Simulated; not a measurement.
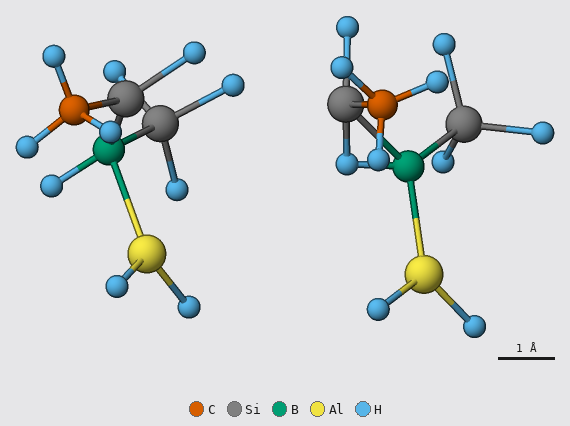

Two geometries of CH$_{10}$AlBSi$_{2}$, drawn at one scale. One is the start of a relaxation, the other its converged end. The picture is a ball-and-stick view, seen from a free direction.

These are results of an electronic-structure code, RKS PBE0-D4/6-31G, not measurements. (no spin polarisation; force threshold 0.02 eV/Å; at most 50 steps)

### Which geometry has the lower energy?

The left one is the relaxed one. The run was meant to prepare an end point of a later path (hydrogen shift) calculation, from a guessed geometry; whether the relaxed structure still is that end point isn't judged here. The atom that moves furthest after the best rigid fit is an H atom (2.65 Å). By element the largest moves are H 2.65 Å, Si 1.23 Å, C 0.49 Å, Al 0.46 Å, B 0.46 Å. Near-neighbour distances that change, for instance: H–Si 1.294 → 2.646 Å, Al–B 2.014 → 2.182 Å, C–H 1.176 → 1.096 Å, B–H 1.170 → 1.231 Å. Bonds break: H–Si (1.29 → 2.65 Å). Bond angles that change, for instance: Si–B–H 41.0° → 114.6°, Si–B–Al 123.0° → 92.4°, C–Si–B 107.9° → 127.6°. Over 33 accepted moves (34 points after the start) the energy falls by 98.9 kcal/mol. The largest force component goes from 5.9 to 0.013 eV/Å. The line search rejected the trial step at point 21 of the run, counted from 0. Cost: 3.3 min on 1 thread of Arm Neoverse V2, on a shared host, peak memory 0.22 GiB.
